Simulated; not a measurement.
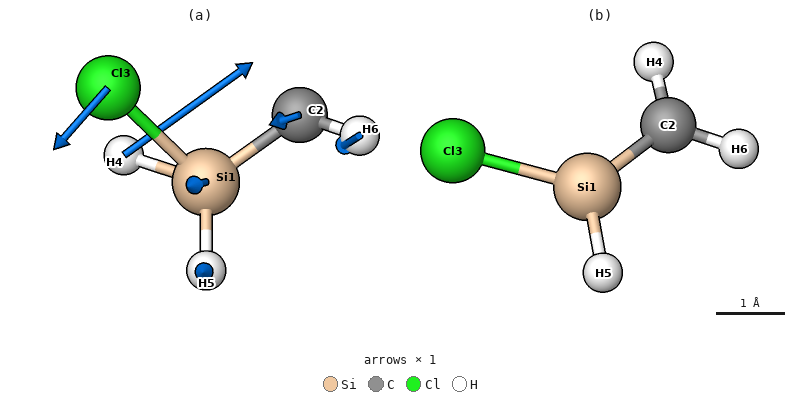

The structure of CH3ClSi before (left) and after (right) a relaxation, at one scale. The blue arrows give the displacements, at their true length.

The picture is a ball-and-stick view, seen face on.

Level of theory: RKS PBE-D4/def2-SVP. Settings: force threshold 0.03 eV/Å; at most 250 steps.

What changed between the two?

Answer. The energy falls by 538.9 kJ/mol in 23 accepted moves (25 points after the start). Largest force component: 2.2 eV/Å at the start, 0.028 eV/Å at the end. The line search rejected the trial steps at points 8, 23 of the run, counted from 0. The largest move after the best rigid fit is that of H4, 2.37 Å. By element the largest moves are H 2.37 Å, Cl 1.24 Å, Si 0.65 Å, C 0.58 Å. Among the contacts that change: Cl3–H4 1.763 → 3.541 Å, C2–H4 2.796 → 1.100 Å, Si1–H4 1.474 → 2.489 Å, Si1–Cl3 2.130 → 2.064 Å. New bonds form, among them: C2–H4 (2.80 → 1.10 Å). Bonds break, among them: Si1–H4 (1.47 → 2.49 Å). Among the angles between lasting bonds that change: C2–Si1–Cl3 98.9° → 123.4°, C2–Si1–H5 119.3° → 125.7°, Cl3–Si1–H5 115.5° → 110.9°. The run took 26 s on 2 threads of Arm Neoverse V1, on a shared host.
